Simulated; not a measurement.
# La on the Rh(111) surface

La atoms on one face of a Rh(111) slab of four planes, one for every nine atoms of the outermost plane. The atoms were relaxed with PBE. Deeper planes are drawn paler.

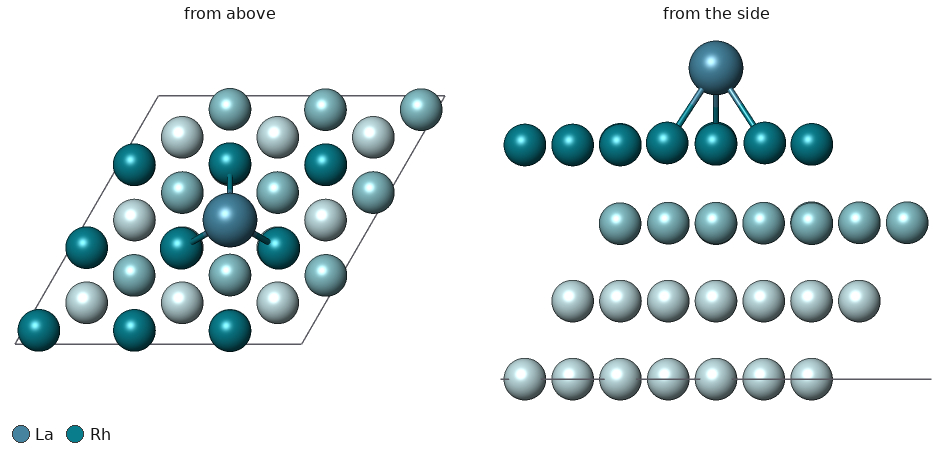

Each La sits in a hollow between three atoms, 2.14 Å above the outermost plane of Rh, with La–Rh distances of 2.64 Å. No atom of the second plane lies below it, which makes it the fcc hollow. Whether another site would be lower in energy isn't told by this run.

Run time: 23 min on 4 threads of Arm Neoverse V1, shared host (relaxation of atoms, PBE, LaRh36, 37 atoms, k-mesh 4×4×1, cutoff 420 eV).
